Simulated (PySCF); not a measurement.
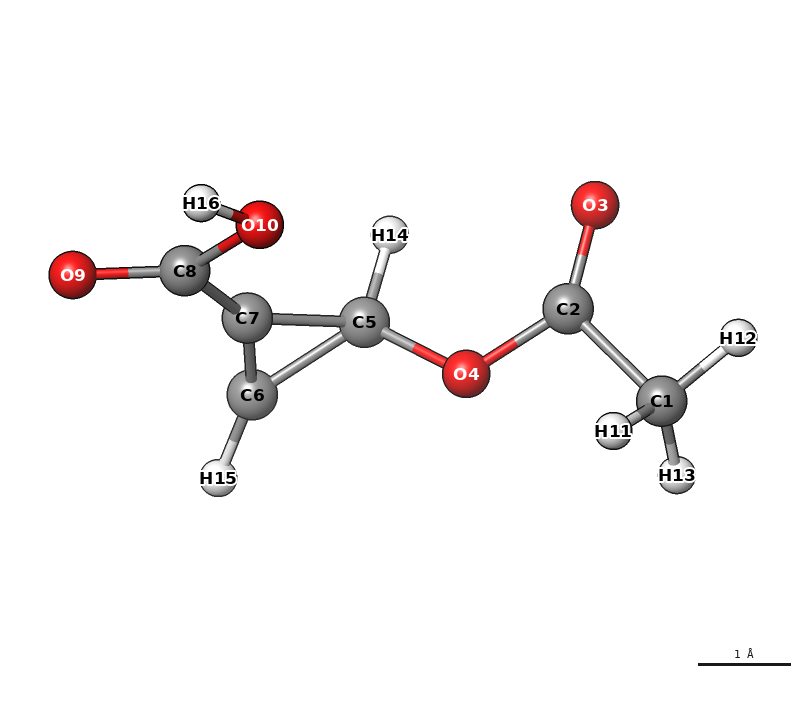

Numbered structure. Geometry: a frame of a GFN2-xTB molecular-dynamics simulation, not a minimum.

Give these bond angles: C1–C2–O3, C2–C1–H12, C2–O4–C5, O4–C5–C7, C5–C6–C7, C5–C6–H15, C5–C7–C6, C6–C5–H14, C6–C7–C8, C7–C8–O9, C7–C8–O10, C8–O10–H16.

```csv
angle,degrees
C1–C2–O3,122.6
C2–C1–H12,98.4
C2–O4–C5,120.8
O4–C5–C7,115.8
C5–C6–C7,65.1
C5–C6–H15,142.7
C5–C7–C6,62.9
C6–C5–H14,127.2
C6–C7–C8,150.0
C7–C8–O9,120.0
C7–C8–O10,113.6
C8–O10–H16,101.4
```

The PBE0/pcSseg-1 NMR shielding run behind this (16 atoms in its input) needed 96 s on one thread (processor not recorded).
